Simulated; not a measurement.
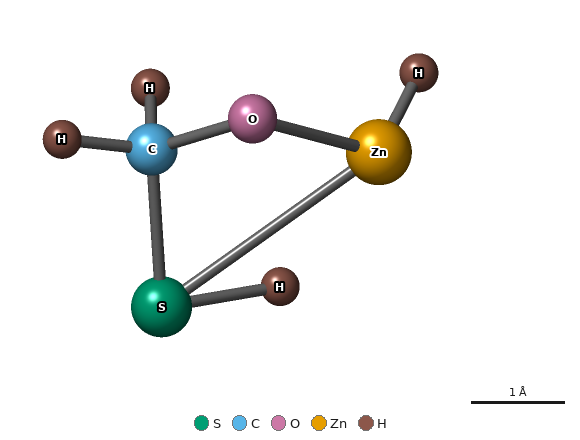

CH4OSZn (coarse preliminary run), before the relaxation. A ball-and-stick model, seen at a tilt.

The start comes from a force field.

The calculation used RKS PBE-D4/def2-SVP.

The input:
```yaml
crystal:
  periodic: [false, false, false]
  atoms:
    - {symbol: S, position_ang: [1.069100, 1.352000, -0.019500]}
    - {symbol: C, position_ang: [0.637800, -0.237000, 0.669100]}
    - {symbol: O, position_ang: [-0.726200, -0.270700, 1.056400]}
    - {symbol: Zn, position_ang: [-1.426300, 0.087000, -0.671200]}
    - {symbol: H, position_ang: [0.109500, 1.225600, -1.108200]}
    - {symbol: H, position_ang: [1.294200, -0.401600, 1.546600]}
    - {symbol: H, position_ang: [0.849300, -1.017400, -0.088800]}
    - {symbol: H, position_ang: [-1.715200, -0.795000, -1.440200]}
basis:
  gaussian: {orbitals: def2-SVP}
hamiltonian: {xc: pbe, dispersion: d4}
relax: {f_tol: 0.03, max_steps: 200}
```

Launched with:
```bash
dft run in.yaml --threads 4 --pin off --events-out ev --progress --plain --max-ram 10444MiB
```

Where does the relaxation end?

H8 moves most after the best rigid fit: 1.51 Å. By element the largest moves are H 1.51 Å, O 1.32 Å, S 0.50 Å, Zn 0.43 Å, C 0.15 Å. Among the contacts that change: Zn4–H8 1.205 → 1.529 Å, S1–C2 1.785 → 1.918 Å, S1–H5 1.457 → 1.365 Å, S1–Zn4 2.873 → 2.782 Å. Bond angles that change, for instance: O3–Zn4–H8 122.1° → 162.8°, C2–O3–Zn4 95.8° → 111.1°, S1–C2–H6 107.1° → 100.8°. After 16 accepted moves (17 points after the start) the energy has fallen by 266.0 kJ/mol. The largest force component goes from 6.9 to 0.013 eV/Å. The line search rejected the trial step at point 16 of the run, counted from 0.

History of the run:

| step | E − E(0), kJ/mol | largest force component, eV/Å | note |
| --- | --- | --- | --- |
| 0 | 0.00 | 6.8887 |  |
| 1 | -128.21 | 3.4308 |  |
| 2 | -188.18 | 0.6547 |  |
| 3 | -208.64 | 0.5730 |  |
| 4 | -222.57 | 0.2981 |  |
| 5 | -232.17 | 0.4607 |  |
| 6 | -239.23 | 0.2602 |  |
| 7 | -247.31 | 0.3883 |  |
| 8 | -251.69 | 1.0839 |  |
| 9 | -255.24 | 1.1251 |  |
| 10 | -258.23 | 0.8384 |  |
| 11 | -262.37 | 0.2767 |  |
| 12 | -263.71 | 0.2361 |  |
| 13 | -264.78 | 0.3027 |  |
| 14 | -265.48 | 0.1777 |  |
| 15 | -265.90 | 0.0813 |  |
| 16 | -265.82 | 0.1679 | rejected |
| 17 | -265.99 | 0.0134 |  |

Final geometry:

```xyz
8

S     0.5844    1.3944   -0.1535
C     0.7585   -0.3195    0.6905
O    -0.1959   -1.1809    0.2646
Zn   -1.6112   -0.2743   -0.5240
H     0.9923    0.9619   -1.3818
H     0.7061   -0.0284    1.7719
H     1.8012   -0.6582    0.4787
H    -2.9432    0.0480   -1.2021
```

After the run, drawn alike:

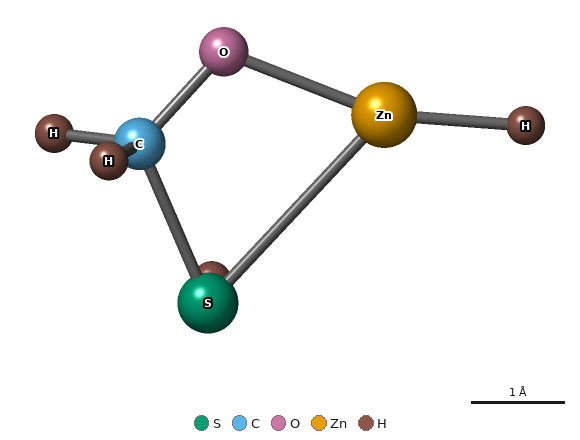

Time and hardware: the run behind this (8 atoms in its input) took 12 s of wall time on 4 threads of Intel Xeon Platinum 8581C. The host was shared, so the time is rough. The program was a development build.
